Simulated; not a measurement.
**C9O: single-point calculation**

The run: single-point calculation of C9O (slab, 10 atoms in the cell). Method and program: DFT PBE+D3(BJ), scalar-relativistic, plane waves, PAW, PAW set soft_1, no spin polarisation.

Figures and captions count atoms from 1; the log counts them from 0 in places.

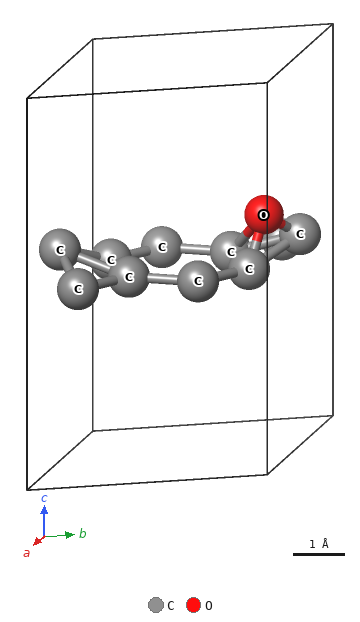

Fig. 1: The structure (ball-and-stick view of the cell of the calculation, with the vacuum cut short, seen slightly off an axis). An atom can appear more than once, as a periodic image. Near neighbours in the periodic cell (some may lie outside the picture): C has 3 C at 1.42 Å; C has 4 C at 1.42 to 1.50 Å; C has 4 C at 1.42 to 1.50 Å and 1 O at 1.12 to 1.64 Å; C has 6 C at 1.50 Å and 1 O at 1.16 Å; O has 4 C at 1.12 to 1.64 Å.

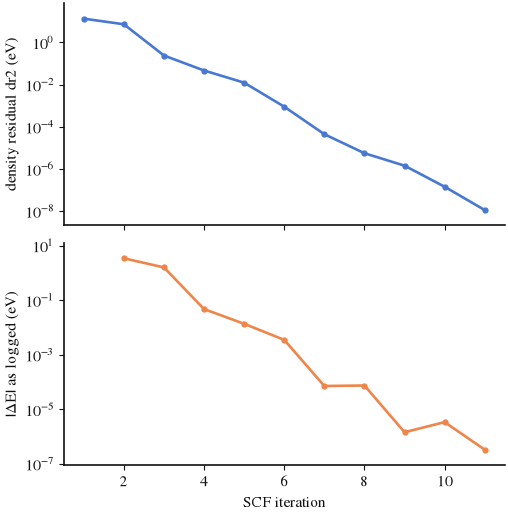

Fig. 2: Convergence of the self-consistent field: density residual dr2 and size of the energy change against the SCF iteration. The residual falls at every step.

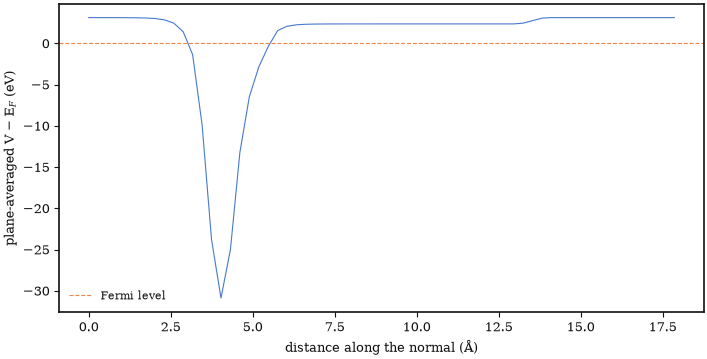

Fig. 3: Plane average of the electrostatic potential energy of an electron across the cell, from the Fermi level. The vacuum level lies 2.36 eV above the Fermi level on the upper side and 3.13 eV on the lower.

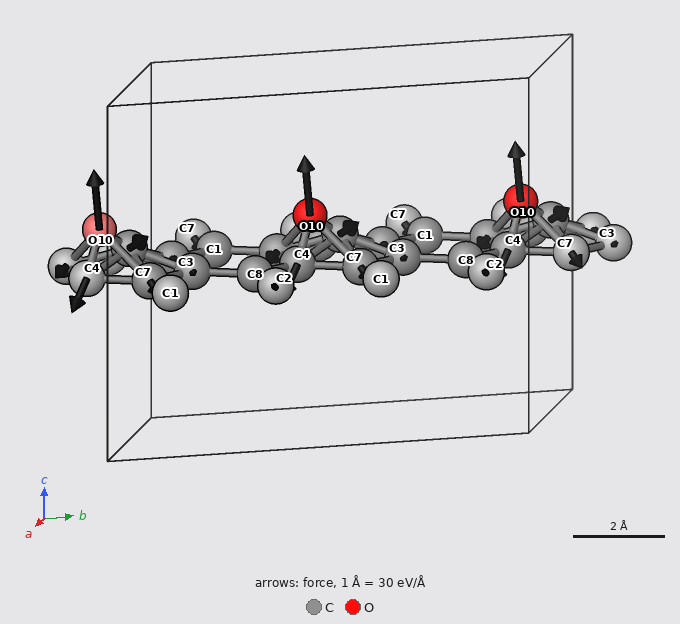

Fig. 4: Forces on the atoms as black arrows (ball-and-stick view of the 1 × 2 repeat of the cell, with the vacuum cut short, seen slightly off an axis; neighbours outside the cell are drawn fainter; atoms are numbered from 1 in the order of the input); the smallest are left out. The largest act on O10 (42.46 eV/Å); C4 (26.64 eV/Å); C9 (20.32 eV/Å); C6, C7 (14.00 eV/Å). The geometry is not a stationary point of this energy.

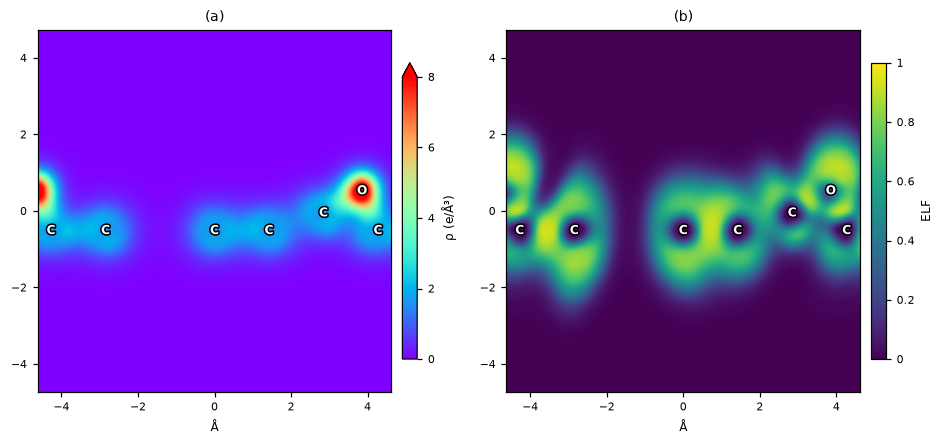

Fig. 5: (a) valence pseudo-density; (b) ELF on the (110) plane of the calculation cell, a cut from vacuum to vacuum. The section cuts through C and O sites. C–O (1.12 Å): the density is about 4.3 e/Å³ at the midpoint; the ELF peaks at about 0.90 between the atoms (inside overlapping PAW spheres, so only a guide) (a double or triple bond). C–C (1.42 Å): the density is about 1.9 e/Å³ at the midpoint; the ELF peaks at about 0.90 between the atoms, which marks localised, shared-pair bonding. C–C (1.50 Å): ρ is about 1.7 e/Å³ halfway; the ELF is about 0.35 at the midpoint. The density dies away to nearly zero in the vacuum. In a PAW calculation such maps are meaningful between the atoms, not at the nuclei.

The input and output of the run follow.

**Input**
```yaml
crystal:
  lattice:
    - [4.9314011433, 1.0e-10, 0.0]
    - [-2.4657005717, 4.2707186663, 0.0]
    - [0.0, 0.0, 18.0]
  atoms:
    - { symbol: C, position: [0.1666666667, 0.3333333333, 0.2222222222] }
    - { symbol: C, position: [0.1666666667, 0.8333333333, 0.2222222222] }
    - { symbol: C, position: [0.6666666667, 0.3333333333, 0.2222222222] }
    - { symbol: C, position: [0.6666666667, 0.8333333333, 0.2222222222] }
    - { symbol: C, position: [0.3333333333, 0.1666666667, 0.2222222222] }
    - { symbol: C, position: [0.3333333333, 0.6666666667, 0.2222222222] }
    - { symbol: C, position: [0.8333333333, 0.1666666667, 0.2222222222] }
    - { symbol: C, position: [0.8333333333, 0.6666666667, 0.2222222222] }
    - { symbol: C, position: [0.5, 0.0, 0.2477777778] }
    - { symbol: O, position: [0.6176136321, -0.1176136321, 0.28] }
basis:
  ecutwfc: 420
kpoints:
  mp_grid: { grid: [6, 6, 1] }
hamiltonian:
  xc: pbe
  pseudopotentials: { kind: paw, paw: { folder: soft_1 } }
  dispersion: d3bj
scf:
  occupations: { method: gaussian, width: 0.1 }
output:
  forces: true
  eigenvalues: true
  write_density: true
  write_potential: true
  elf: true
  volumetric_format: npy
efield:
  axis: 3
  dipole_correction: true
  ramp_width: 0.04
```

Run as:
```bash
dft run input.yaml --threads 1 --pin off --max-ram 3072MiB --backend cpu --events-out ev --progress --plain --runs-dir out
```

**Log**
```
Engine: dft, x86_64-unknown-linux-gnu
Pseudopotentials: kind: paw
Pseudopotential: C, paw, valence charge 4, recommended cutoff 420 eV (normal), [file]
Pseudopotential: O, paw, valence charge 6, recommended cutoff 420 eV (normal), [file]
Functional definition: PBE
  parameter kappa = 0.804
  parameter beta = 0.06672455060314922
  exchange = pbe_x(kappa = kappa, mu = beta*pi^2/3)
  correlation = pbe_c(beta = beta)
Crystal: 10 atoms, lattice volume = 379.091 Å³
Basis set: ecut = 420 eV, 7375 PW (Γ), exchange–correlation on 72×72×250 points (8 copies of the dense FFT grid, shifted against one another)
Bands: 31, of which v1, the nominal top of the filled ones, is band 21 counted from 1 (20 counted from 0)
Symmetry: 2 space group operations
Space group: Cm (ITA 8), of the structure as read, at distance tolerance 7.2e-5 Å
k-points: 13 of 36 (time reversal used)
Non-local potential: C, projectors of the file, l = 0: 2, l = 1: 2, l = 2: 1
Non-local potential: O, projectors of the file, l = 0: 2, l = 1: 2, l = 2: 1
PAW form: soft (Blöchl's): semilocal exchange-correlation on the pseudo side does not see the compensation charge
PAW one-centre angular grid: C, 110 points (default); XC on 64 Gauss nodes
PAW one-centre angular grid: O, 110 points (default); XC on 64 Gauss nodes
Initial density: superposition of atomic densities (neutral atoms: chi_scale 0, normalization atom)
Initial wavefunctions: pseudopotential atomic-orbital guess
Functional: x = pbe(κ = 0.804, μ = 0.2195149727645171), c = pbe(β = 0.06672455060314922)
SCF iter   1: F=—  HF=-2801.921238 eV  |F-HF|=—  |Δ(HF+E_count)|=         —  Δρ=6.27e-2  dr2=1.35e1  ethr=3.10e-3  p=-0.000 e·Å  D=-4.63e-8 V/Å  ΔV_dip=0.00 eV  dr2_dipole=2.56e-2  V_vac-E_F(+/−)=6.96/6.96 eV  ⟨swp⟩=7.9  Hψ=2738  notcnv=0  defer=11
efield: sawtooth ramp at fractional position 0.7311 (placed from the atoms, in the widest stretch of the axis that holds none; the zero of the levels goes with the place), width 0.0400; the density the first Hamiltonian is built on has a dipole p = -0.000 e·Å; the dipole correction subtracts the counter field D = -4.63e-8 V/Å, which shifts the + side's vacuum level by +0.00 eV against the − side's; the planar-averaged density in the ramp window peaks in size at 1.3e-7 e/Å³
preconditioner: auto → LDOS  [metal: Δε(μ)=0.089 eV  Ē_g=15.811 eV  σ=0.100 eV  W_gap=0.47  n_scr=52 (ndim 8)  ℏωp=11.8 eV  f_vac=0.743  D(μ)=1.07/eV (n_scr^D=4)  β→1.0]
SCF iter   2: F=—  HF=-2798.499456 eV  |F-HF|=—  |Δ(HF+E_count)|=    3.42e0  Δρ=3.71e-2  dr2=7.31e0  ethr=3.10e-3  p=0.280 e·Å  D=1.34e-1 V/Å  ΔV_dip=-2.40 eV  dr2_dipole=1.17e0  V_vac-E_F(+/−)=0.21/2.62 eV  ⟨swp⟩=6.7  Hψ=1339  notcnv=0  defer=41
SCF iter   3: F=—  HF=-2796.921272 eV  |F-HF|=—  |Δ(HF+E_count)|=    1.58e0  Δρ=6.39e-3  dr2=2.40e-1  ethr=3.10e-3  p=-0.068 e·Å  D=-3.23e-2 V/Å  ΔV_dip=0.58 eV  dr2_dipole=2.75e-2  V_vac-E_F(+/−)=4.13/3.55 eV  ⟨swp⟩=5.7  Hψ=1233  notcnv=0  defer=41
SCF iter   4: F=—  HF=-2796.874299 eV  |F-HF|=—  |Δ(HF+E_count)|=   4.70e-2  Δρ=2.69e-3  dr2=4.68e-2  ethr=5.71e-4  p=-0.051 e·Å  D=-2.41e-2 V/Å  ΔV_dip=0.43 eV  dr2_dipole=5.52e-3  V_vac-E_F(+/−)=3.74/3.31 eV  ⟨swp⟩=3.4  Hψ=699  notcnv=0  defer=42
SCF iter   5: F=—  HF=-2796.860711 eV  |F-HF|=—  |Δ(HF+E_count)|=   1.36e-2  Δρ=1.14e-3  dr2=1.24e-2  ethr=1.11e-4  p=0.000 e·Å  D=9.32e-5 V/Å  ΔV_dip=-0.00 eV  dr2_dipole=3.77e-3  V_vac-E_F(+/−)=3.19/3.19 eV  ⟨swp⟩=2.9  Hψ=647  notcnv=0  defer=42
SCF iter   6: F=—  HF=-2796.857213 eV  |F-HF|=—  |Δ(HF+E_count)|=   3.50e-3  Δρ=4.89e-4  dr2=8.97e-4  ethr=2.95e-5  p=0.077 e·Å  D=3.69e-2 V/Å  ΔV_dip=-0.66 eV  dr2_dipole=3.03e-5  V_vac-E_F(+/−)=2.46/3.13 eV  ⟨swp⟩=3.6  Hψ=736  notcnv=0  defer=38
SCF iter   7: F=—  HF=-2796.857284 eV  |F-HF|=—  |Δ(HF+E_count)|=   7.15e-5  Δρ=8.81e-5  dr2=4.44e-5  ethr=2.14e-6  p=0.085 e·Å  D=4.05e-2 V/Å  ΔV_dip=-0.73 eV  dr2_dipole=5.16e-6  V_vac-E_F(+/−)=2.40/3.12 eV  ⟨swp⟩=2.1  Hψ=702  notcnv=0  defer=38
SCF iter   8: F=—  HF=-2796.857209 eV  |F-HF|=—  |Δ(HF+E_count)|=   7.46e-5  Δρ=3.48e-5  dr2=5.57e-6  ethr=1.06e-7  p=0.090 e·Å  D=4.27e-2 V/Å  ΔV_dip=-0.77 eV  dr2_dipole=2.05e-7  V_vac-E_F(+/−)=2.36/3.13 eV  ⟨swp⟩=3.2  Hψ=832  notcnv=0  defer=38
SCF iter   9: F=—  HF=-2796.857211 eV  |F-HF|=—  |Δ(HF+E_count)|=   1.45e-6  Δρ=1.63e-5  dr2=1.43e-6  ethr=1.33e-8  p=0.089 e·Å  D=4.27e-2 V/Å  ΔV_dip=-0.77 eV  dr2_dipole=8.66e-8  V_vac-E_F(+/−)=2.36/3.13 eV  ⟨swp⟩=2.9  Hψ=629  notcnv=0  defer=38
SCF iter  10: F=—  HF=-2796.857214 eV  |F-HF|=—  |Δ(HF+E_count)|=   3.40e-6  Δρ=5.45e-6  dr2=1.43e-7  ethr=3.40e-9  p=0.089 e·Å  D=4.25e-2 V/Å  ΔV_dip=-0.76 eV  dr2_dipole=7.61e-9  V_vac-E_F(+/−)=2.36/3.13 eV  ⟨swp⟩=3.3  Hψ=689  notcnv=0  defer=38
SCF iter  11: F=-2796.857215 eV  HF=-2796.857215 eV  |F-HF|=5.38e-8  |Δ(HF+E_count)|=   3.32e-7  Δρ=1.71e-6  dr2=1.12e-8  ethr=2.38e-10  p=0.089 e·Å  D=4.24e-2 V/Å  ΔV_dip=-0.76 eV  dr2_dipole=8.97e-11  V_vac-E_F(+/−)=2.36/3.13 eV  ⟨swp⟩=25.8  Hψ=4672  notcnv=0
SCF 1 converged in 11 iterations: F = -2796.857215 eV  dr2 = 1.12e-8
  greatest PAW one-centre occupation: 0.915 electrons in one spin orbital (limit 2), on the O atom at site 9 (counted from 0), in its partial waves of l = 0
WARN: The output density's exchange-correlation potential varies sharply where the density is thin. Do not read a vacuum level from v_tot or v_xc, or from such a field of the output density. On a cell that repeats whose density bears no net charge and no dipole along the vacuum's axis use v_es (v_loc + v_h of the components); under efield.dipole_correction with no amplitude use v_es + v_field, which holds any external_charges[].barrier, or the levels of the report's work_function block, which leave it out; under a non-zero efield.amplitude the vacuum is tilted and has no level; on a cell that repeats and bears such a dipole with no correction it is tilted too, and efield.dipole_correction with no amplitude gives each side of its ramp a level where efield: is served; in a cell that repeats whose density bears a net charge (total_charge, or a fill off its count) it is curved and has none; of a slab under crystal.periodic whose density bears no net charge use v_es, which has a level on each side, short of where the two are joined; of another it falls or rises all the way out and has none; of a slab beside external_charges read slab_vacuum_level instead, which it has where they leave it neutral. The grid or the basis barely resolves most such structure, and the values can differ between equally converged runs; as a rule a tighter scf.convergence.dr2_threshold does not remove it. Where the density itself ripples (under the LDA too) a higher basis.ecutwfc lessens it. The files hold the spikes' plane waves up to the density's cutoff. Files: v_tot_of_output_density and the like, and their columns of v_z.tsv (output.write_potential); v_xc_of_output_density and the like, and their columns of v_comp_z.tsv (output.write_potential_components). Measured: with its Gaussian average of σ = 0.25 Å subtracted twice, the exchange-correlation potential is over 0.1 eV at 9 of the grid points where the equally averaged density (valence and model cores) is under 1e-3 e/Å³, and 0.129 eV at the most among them, at an averaged density of 1.4e-7 e/Å³. The input density's (outcome.potential() and, of a run that writes arrays, v_tot and v_xc) is over 0.1 eV, so measured, at 81 points of its own thin density, 0.184 eV at the most. See output.write_potential in the manual, Limitations
SCF converged after 11 iterations
Free energy (F): -2796.857215 eV
Harris-Foulkes:  -2796.857215 eV  (|F-HF|=5.38e-8)
Internal energy: -2796.845346 eV  (E = F + TS)
E sigma→0 (E₀):  -2796.851280 eV
Entropy (-TS):   -0.011869 eV (-1.187 meV/atom)
Fermi energy:    -0.045893 eV
Dipole field:    D = 0.042418 V/Å  (p = 0.088865 e·Å, saw-weighted, corrected)
Work function:   Φ+ = 2.3631 eV   Φ− = 3.1266 eV
Levels:          The Fermi level and band energies are counted from a zero that moves with the ramp; work functions are not
--- Per-component energies (eV) ---
  E_band       = -543.240948
  E_kinetic    = 1037.264228
  E_local      = -19462.169542  (includes V_loc(G=0)·N_el)
  E_nonlocal   = 274.156981
  E_hartree    = 9179.007855
  E_xc         = -505.794811
  E_vxc        = -627.397179  (∫ρ·V_xc dr)
  E_paw        = -1071.540236  (= ΣΔE_a)
  E_vpaw       = -123.698410  (= ΣTr[D̂ρ^β])
  E_aug_tail   = 0.001019  (compensation charges beyond the density's cutoff)
  E_efield     = 0.001885  (sawtooth field / dipole correction)
  E_vefield    = 0.587436  (∫n·V_field dr)
  E_ewald      = 7753.063163
  E_disp       = -0.835887  (pairwise vdW)
  E_smearing   = -0.011869  (= −TS)
  E_closure    = -0.000000  (closes the sum)
  Σ components = -2796.857215   (vs F -2796.857215, Δ=0.00e0)
--- Forces (eV/Å), atoms counted from 1 ---
  atom   1  C      0.72825337    -0.42045728     1.17789496
  atom   2  C     -1.33124589    -2.59774502    -2.66473184
  atom   3  C      1.58409024     2.45176527    -2.66473184
  atom   4  C     13.50354876    -7.79627751   -21.59889134
  atom   5  C     -4.13944317     2.38990863    -2.26542109
  atom   6  C     -5.11026174    -8.65707650    -9.74729832
  atom   7  C      4.94211730     8.75415473    -9.74729832
  atom   8  C      1.83987209    -1.06225065    -0.01078407
  atom   9  C    -16.95474514     9.78882667     5.44664348
  atom  10  O      4.93781599    -2.85084939    42.07444898
  max |Σ_I F_I| component: 1.69e-4 eV/Å
--- Band table (eV; the first three rows and the last of 13) ---
  k-point 0: bands = ["-35.1138", "-24.3200", "-22.0043", "-19.9560", "-18.0606", "-17.3997", "-17.0566", "-16.0589", "-13.8817", "-11.8201", "-11.7186", "-10.7200", "-10.0364", "-8.3394", "-7.9582", "-6.4651", "-6.2700", "-4.6449", "-3.5310", "-3.3561", "-1.3212", "-0.1788", "1.2701", "1.4829", "1.5446", "1.9976", "2.3350", "2.7295", "2.8616", "3.8999", "4.0165"]
  k-point 1: bands = ["-35.1122", "-24.3133", "-22.1762", "-19.7908", "-18.1336", "-17.4534", "-17.1558", "-15.2426", "-13.9368", "-12.4522", "-11.3637", "-10.8418", "-9.9631", "-8.6218", "-7.9938", "-6.9628", "-6.5493", "-4.6748", "-4.1772", "-2.5359", "-1.0103", "-0.0904", "1.4321", "1.6073", "1.7209", "2.3683", "2.6195", "3.0092", "3.4154", "4.2264", "4.2628"]
  k-point 2: bands = ["-35.1089", "-24.2941", "-22.4687", "-19.5706", "-18.3749", "-17.2641", "-16.8849", "-14.3057", "-14.0197", "-12.6638", "-11.7901", "-10.6722", "-9.8562", "-9.3252", "-8.3624", "-7.7369", "-6.8621", "-5.2188", "-3.9171", "-2.2870", "-0.6247", "0.2907", "1.8968", "2.1841", "2.3893", "2.9336", "3.2936", "3.6920", "4.5683", "4.9104", "5.0248"]
  k-point 12: bands = ["-35.1066", "-24.4588", "-22.2174", "-19.6581", "-18.5913", "-16.9407", "-16.3903", "-15.4645", "-13.5049", "-12.2686", "-11.2629", "-10.9726", "-10.2309", "-9.5417", "-8.3565", "-7.5229", "-7.2497", "-6.3643", "-3.4295", "-2.7610", "0.2977", "1.2009", "1.7933", "2.6141", "3.2809", "3.7049", "3.8886", "3.9924", "4.4100", "4.4690", "4.7620"]
```

**Summary**

- outcome: converged
- electrons treated: 42
- free energy: −2796.8572 eV
- work function, top face: 2.36 eV
- work function, bottom face: 3.13 eV
- Fermi energy: −0.046 eV
- gap on the k-point mesh: none (metallic)
- work function (upper face): 2.36 eV
- largest force (length of the vector): 42.459 eV/Å
- hardware: 1 thread of AMD EPYC (Zen 5), 32 GiB of memory available, shared host
- wall time: 6.2 s
- peak memory: 0.54 GiB

**Notes**

The program warns: the exchange-correlation potential is rough where the density is thin.
